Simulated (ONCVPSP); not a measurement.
**Pseudopotential generation for Th**

Thorium (Th, Z = 90), core [Xe] 4f14 5d10, reference valence 5f1 6s2 6p6 6d1 7s2, valence charge 12. Computed at this level: ONCV potential, PW91, scalar-relativistic, made with ONCVPSP 4.0.1.

### Summary

- outcome: generated, with a spurious state above the valence levels
- cutoffs needed: 24 Ha and 71 Ha (the cutoffs at which the residual kinetic energy of the hardest occupied pseudo-wave falls to 1 and 0.1 mHa per electron)
- ghost test: no bound ghost flagged; GHOST(+) flagged for s at 51.0 eV, p at 133.0 eV
- configuration tests: 2 of 4 tests not solved
- largest excitation error among the tests solved: +139 meV (all-electron minus pseudo) for 5f0 6s2 6p6 6d2 7s2
- clearest signs, in the scattering phases, of states that the all-electron atom lacks: s near 1.9 Ha
- range over which the phases arctan(r R′/R) at the test radius agree within 0.05 rad (a looser test near the poles than one of phase shifts): s: up to about 1.6 Ha; p: up to about 4.0 Ha; d: up to about 0.6 Ha; f: up to about 1.2 Ha
- hardware: 1 CPU thread, shared host
- wall time: 3.8 s

### Remarks

The scattering phases show an s state near 1.9 Ha, 2.0 Ha above the channel's reference energy, that the all-electron atom lacks; it spoils states at that energy. Warnings of the program, in the generation or the tests: psatom: WARNING lschvkbb convergence error n,l,iter= 4 3 3.

### The input
```
# ATOM AND REFERENCE CONFIGURATION
# atsym  z   nc   nv     iexc    psfile
  Th 90.00   13    5  -109134      upf
#
#   n    l    f
    1    0    2.00
    2    0    2.00
    2    1    6.00
    3    0    2.00
    3    1    6.00
    3    2   10.00
    4    0    2.00
    4    1    6.00
    4    2   10.00
    4    3   14.00
    5    0    2.00
    5    1    6.00
    5    2   10.00
    5    3    1.00
    6    0    2.00
    6    1    6.00
    6    2    1.00
    7    0    2.00
#
# PSEUDOPOTENTIAL AND OPTIMIZATION
# lmax
    3
#
#   l,   rc,      ep,       ncon, nbas, qcut
    0    2.70    0.00    4    8    4.40
    1    2.65    0.00    4    7    6.10
    2    3.50    0.00    4    9    3.50
    3    2.05    0.00    5   10    7.10
#
# LOCAL POTENTIAL
# lloc, lpopt,  rc(5),   dvloc0
    4    3    1.60    1.00
#
# VANDERBILT-KLEINMAN-BYLANDER PROJECTORs
# l, nproj, debl
    0    2    3.20
    1    2    1.10
    2    1    1.10
    3    1    0.40
#
# MODEL CORE CHARGE
# icmod, fcfact, rcfact
    0    0.00    0.00
#
# LOG DERIVATIVE ANALYSIS
# epsh1, epsh2, depsh
   -3.00    5.00    0.02
#
# OUTPUT GRID
# rlmax, drl
    6.00    0.01
#
# TEST CONFIGURATIONS
# ncnf
    4
# nvcnf
#   n    l    f
    5
    5    3    0.00
    6    0    2.00
    6    1    6.00
    6    2    2.00
    7    0    2.00
#
    5
    5    3    0.00
    6    0    2.00
    6    1    6.00
    6    2    2.00
    7    0    1.00
#
    5
    5    3    0.00
    6    0    2.00
    6    1    6.00
    6    2    2.00
    7    0    0.00
#
    5
    5    3    0.00
    6    0    2.00
    6    1    6.00
    6    2    1.00
    7    0    0.00
#
```

Command:
```bash
oncvpsp.x < Th.dat > Th.out
```

### Log (extracts)
```
ONCVPSP  (Optimized Norm-Conservinng Vanderbilt PSeudopotential)
scalar-relativistic version 4.0.1

#   n    l    f        energy (Ha)
    1    0    2.00    -4.0449215E+03
    2    0    2.00    -7.4993722E+02
    2    1    6.00    -6.2723590E+02
    3    0    2.00    -1.8783191E+02
    3    1    6.00    -1.5359234E+02
    3    2   10.00    -1.2296708E+02
    4    0    2.00    -4.7104741E+01
    4    1    6.00    -3.5916253E+01
    4    2   10.00    -2.4341045E+01
    4    3   14.00    -1.1946933E+01
    5    0    2.00    -1.0254058E+01
    5    1    6.00    -6.8496753E+00
    5    2   10.00    -3.1960353E+00
    5    3    1.00    -4.7773458E-02
    6    0    2.00    -1.5944520E+00
    6    1    6.00    -7.8849145E-01
    6    2    1.00    -8.8328647E-02
    7    0    2.00    -1.5144763E-01

Reference configufation results
  iterations    27
  all-electron total energy (Ha)   -2.64497898D+04

Begin loop to  construct optimized pseudo wave functions
and semi-local pseudopoentials for all angular momenta

Calculating optimized projector #   1

 for l=   0

    Fraction of norm inside rc  0.976711
    Optimizing pswf for qcut=   4.40 a_B^-1,  ecut=   9.69 Ha
    Residual kinetic energy error=  4.91D-06 Ha

    Energy error per electron        Cutoff
         Ha          eV             Ha
         0.01000     0.27211        3.98
         0.00100     0.02721        6.51
         0.00010     0.00272        8.08
         0.00001     0.00027        9.49

Calculating optimized projector #   2

 for l=   0

    Fraction of norm inside rc  0.114062
    Optimizing pswf for qcut=   4.40 a_B^-1,  ecut=   9.69 Ha
    Residual kinetic energy error=  1.30D-05 Ha

    Energy error per electron        Cutoff
         Ha          eV             Ha
         0.01000     0.27211        2.30
         0.00100     0.02721        6.47
         0.00010     0.00272        8.36
         0.00001     0.00027       10.03

   Wellstate for l =  1  n =  7
     eigenvalue =   0.3115
     asymptotic potential =   0.8115
     half-point radius =  4.1651

Calculating optimized projector #   1

 for l=   1

    Fraction of norm inside rc  0.875284
    Optimizing pswf for qcut=   6.11 a_B^-1,  ecut=  18.65 Ha
    Residual kinetic energy error=  6.06D-08 Ha

    Energy error per electron        Cutoff
         Ha          eV             Ha
         0.01000     0.27211        6.41
         0.00100     0.02721       10.11
         0.00010     0.00272       12.52
         0.00001     0.00027       14.47

Calculating optimized projector #   2

 for l=   1

    Fraction of norm inside rc  0.174386
    Optimizing pswf for qcut=   6.11 a_B^-1,  ecut=  18.65 Ha
    Residual kinetic energy error=  5.07D-08 Ha

    Energy error per electron        Cutoff
         Ha          eV             Ha
         0.01000     0.27211        6.41
         0.00100     0.02721       10.63
         0.00010     0.00272       13.05
         0.00001     0.00027       15.14

Calculating optimized projector #   1

 for l=   2

    Fraction of norm inside rc  0.607458
    Optimizing pswf for qcut=   3.50 a_B^-1,  ecut=   6.13 Ha
    Residual kinetic energy error=  3.67D-06 Ha

    Energy error per electron        Cutoff
         Ha          eV             Ha
         0.01000     0.27211        2.91
         0.00100     0.02721        4.05
         0.00010     0.00272        4.97
         0.00001     0.00027        5.77

Calculating optimized projector #   1

 for l=   3

    Fraction of norm inside rc  0.712524
    Optimizing pswf for qcut=   7.10 a_B^-1,  ecut=  25.23 Ha
    Residual kinetic energy error=  6.04D-04 Ha

    Energy error per electron        Cutoff
         Ha          eV             Ha
         0.01000     0.27211       20.56
         0.00100     0.02721       24.28
         0.00010     0.00272       71.38
         0.00001     0.00027      101.12

Construct Vanderbilt / Kleinmman-Bylander projectors

B matrix Hermiticity error, ll=   0
   1   2    1.2721E-04

  Orthonormal projector coefficients  5.0858E+00  1.0280E+00

B matrix Hermiticity error, ll=   1
   1   2    1.2029E-04

  Orthonormal projector coefficients  4.8363E+00  7.8432E-01

Pseudoatom total energy  -36.003545

Diagnostic tests using Vanderbilt-Kleinman-Bylander pseudopotentials
  1 or more projectors used as specified by nproj input data

   l    rcore       rmatch      e in        delta e   norm test  slope test

   0   2.7021365   2.7841793  -1.5944520   0.0000006   1.0001287   1.0001193
   0   2.7021365   2.7841793  -0.1514476   0.0000007   1.0000213   1.0000176

   1   2.6540760   2.7346595  -0.7884914  -0.0000006   1.0000821   1.0000856
   1   2.6540760   2.7346595   0.3115086   0.0000056   1.0001856   1.0001856

   2   3.5157537   3.6224996  -0.0883286  -0.0000000   1.0000002   1.0000020

   3   2.0521078   2.1144143  -0.0477735   0.0000021   1.0000037   0.9999957

 Testing for bound ghosts
   n   l    E NL Schr. Eq   E Basis Diag.   E Cutoff

   1   0       -1.594451       -1.594450     36.36
   2   0       -0.151447       -0.143464     36.36

   2   1       -0.788492       -0.788489     31.76

   3   2       -0.088329       -0.087766     27.85

   4   3       -0.047771       -0.045251    117.20

 Testing for highly-localized positive-energy ghosts
       l    <radius>/rc     E Basis Diag.   E Cutoff

       0        0.563727        1.872507     36.36  WARNING - GHOST(+)

       1        0.985102        4.888000     31.76  WARNING - GHOST(+)

Test configuration 0

   n   l     f        eae           eps        diff
   1   0  2.0000-4044.92152497
   2   0  2.0000 -749.93722228
   2   1  6.0000 -627.23589845
   3   0  2.0000 -187.83190619
   3   1  6.0000 -153.59233801
   3   2 10.0000 -122.96707853
   4   0  2.0000  -47.10474098
   4   1  6.0000  -35.91625268
   4   2 10.0000  -24.34104545
   4   3 14.0000  -11.94693252
   5   0  2.0000  -10.25405806
   5   1  6.0000   -6.84967526
   5   2 10.0000   -3.19603533
   5   3  1.0000   -0.04777346   -0.04777134    2.11D-06
   6   0  2.0000   -1.59445202   -1.59445139    6.36D-07
   6   1  6.0000   -0.78849145   -0.78849200   -5.54D-07
   6   2  1.0000   -0.08832865   -0.08832870   -4.92D-08
   7   0  2.0000   -0.15144763   -0.15144695    6.87D-07

    Total energies and differences
      AE_ref= -2.64497898D+04  AE_tst= -2.64497898D+04  dif=  0.00D+00
      PS_ref= -3.60035445D+01  PS_tst= -3.60035445D+01  dif=  1.28D-13
      PSP excitation error= -1.28D-13

Test configuration 1

   n   l     f        eae           eps        diff
   1   0  2.0000-4045.06490896
   2   0  2.0000 -750.08883737
   2   1  6.0000 -627.38675419
   3   0  2.0000 -187.99533405
   3   1  6.0000 -153.75570668
   3   2 10.0000 -123.12972709
   4   0  2.0000  -47.26624040
   4   1  6.0000  -36.07733428
   4   2 10.0000  -24.50207264
   4   3 14.0000  -12.10918564
   5   0  2.0000  -10.41292725
   5   1  6.0000   -7.00483528
   5   2 10.0000   -3.34172627
   6   0  2.0000   -1.68881549   -1.69381666   -5.00D-03
   6   1  6.0000   -0.85879156   -0.85763476    1.16D-03
   6   2  2.0000   -0.11470593   -0.11375183    9.54D-04
   7   0  2.0000   -0.16377168   -0.16418365   -4.12D-04

    Total energies and differences
      AE_ref= -2.64497898D+04  AE_tst= -2.64497964D+04  dif= -6.57D-03
      PS_ref= -3.60035445D+01  PS_tst= -3.60152025D+01  dif= -1.17D-02
      PSP excitation error=  5.09D-03

Test configuration 2

   n   l     f        eae           eps        diff
   1   0  2.0000-4045.28847636
   2   0  2.0000 -750.31156254
   2   1  6.0000 -627.60947979
   3   0  2.0000 -188.21813538
   3   1  6.0000 -153.97850892
   3   2 10.0000 -123.35247288
   4   0  2.0000  -47.48907194
   4   1  6.0000  -36.30015035
   4   2 10.0000  -24.72486215
   4   3 14.0000  -12.33197897
   5   0  2.0000  -10.63552841
   5   1  6.0000   -7.22731916
   5   2 10.0000   -3.56388249
   6   0  2.0000   -1.91027704   -1.91613465   -5.86D-03
   6   1  6.0000   -1.07972433   -1.07854065    1.18D-03
   6   2  2.0000   -0.31962788   -0.31837198    1.26D-03
   7   0  1.0000   -0.34944850   -0.35005351   -6.05D-04

    Total energies and differences
      AE_ref= -2.64497898D+04  AE_tst= -2.64495415D+04  dif=  2.48D-01
      PS_ref= -3.60035445D+01  PS_tst= -3.57597443D+01  dif=  2.44D-01
      PSP excitation error=  4.51D-03

Test configuration 3

psatom: WARNING lschvkbb convergence error n,l,iter=   4   3   3
ea(ii),et,emin,emax -4.777134E-02 -5.254848E-02 -5.254848E-02 -5.254848E-02
run_config: WARNING for fully non-local PS atom, stg. 1
 WARNING no output for configuration 4

Test configuration 4

psatom: WARNING lschvkbb convergence error n,l,iter=   4   3   3
ea(ii),et,emin,emax -4.777134E-02 -5.254848E-02 -5.254848E-02 -5.254848E-02
run_config: WARNING for fully non-local PS atom, stg. 1
 WARNING no output for configuration 5
```

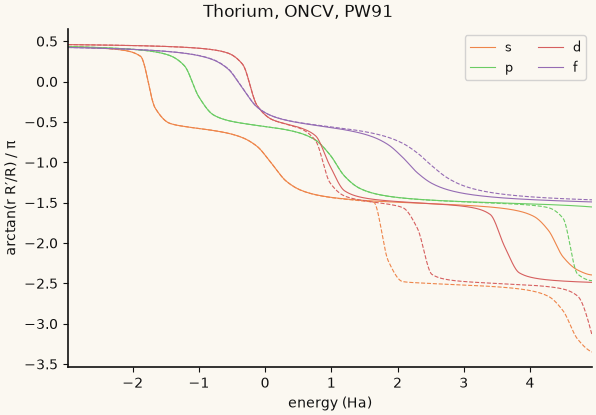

*Unwrapped phase arctan(r R′/R) in units of π against energy, all-electron (solid) and pseudo (dashed); the pseudo phase is matched to the all-electron one at the reference energy. Here R(r) is the radial function. A near-vertical step is a level narrower than the spacing of the points behind the curves.*

- First channel to depart above its reference energy: the d channel: its phase error passes 0.05 rad 0.7 Ha above its reference energy, against 1.3 Ha for f.
- Ghost states: Going away from the reference energies, the phases part by more than π/2 in: s at about 1.8 Ha (above its reference energy, pseudo phase lower, at the flagged ghost); p at about 4.6 Ha (above its reference energy, pseudo phase lower, at the flagged ghost); d at about 2.4 Ha (above its reference energy, pseudo phase lower). Such a step is either a state that only one of the two atoms has or an ordinary level shifted in energy. The separate test gives: no bound ghost flagged; GHOST(+) flagged for s at 51.0 eV, p at 133.0 eV.
- Range over which the phases agree within 0.05 rad: s: up to about 1.6 Ha; p: up to about 4.0 Ha; d: up to about 0.6 Ha; f: up to about 1.2 Ha.

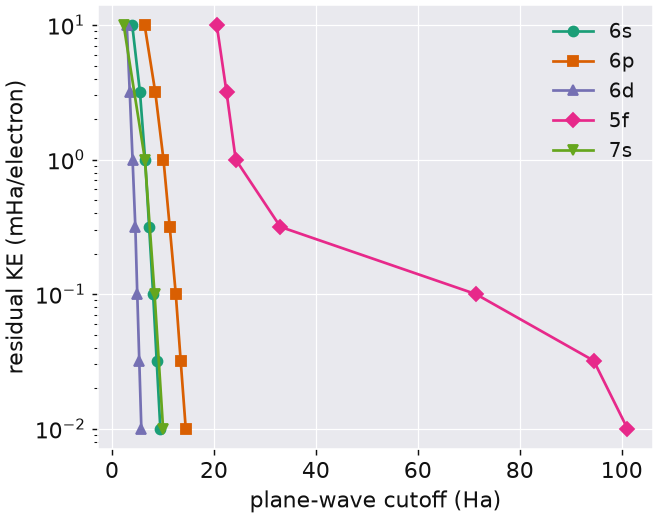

*Residual kinetic energy of the pseudo-waves (the first of each channel, and further valence shells) beyond the plane-wave cutoff, as the generator prints it.*

- Hardest wave at 1 mHa per electron: 5f, with rc = 2.05 bohr and qcut = 7.1 1/bohr. The optimisation minimises, but can't always remove, the kinetic energy above qcut²/2 = 25.2 Ha, and a larger rc would as a rule soften the wave at some cost in transferability.
- Cutoffs for 1 mHa per electron: 5f: 24 Ha; 6p: 10 Ha; 6s: 6.5 Ha; 7s: 6.5 Ha; 6d: 4.0 Ha.
- Cutoffs for the occupied states: 24 Ha for 1 mHa and 71 Ha for 0.1 mHa per electron. The first is set by 5f.

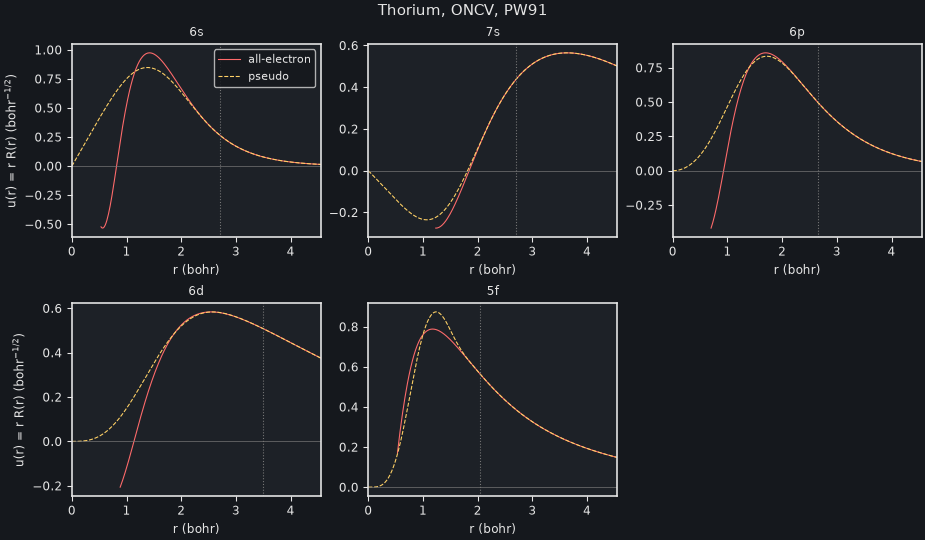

*Pseudo-waves (dashed) against the all-electron radial functions (solid). Dotted lines mark the matching radii. The innermost oscillations of some all-electron curves aren't drawn.*

Pseudo-waves: 6s has no node; 7s has a node at about 1.8 bohr; 6p has no node; 6d has no node; 5f has no node. A node in 7s is expected, since a lower shell of the same l is also in the valence and the two must stay orthogonal.
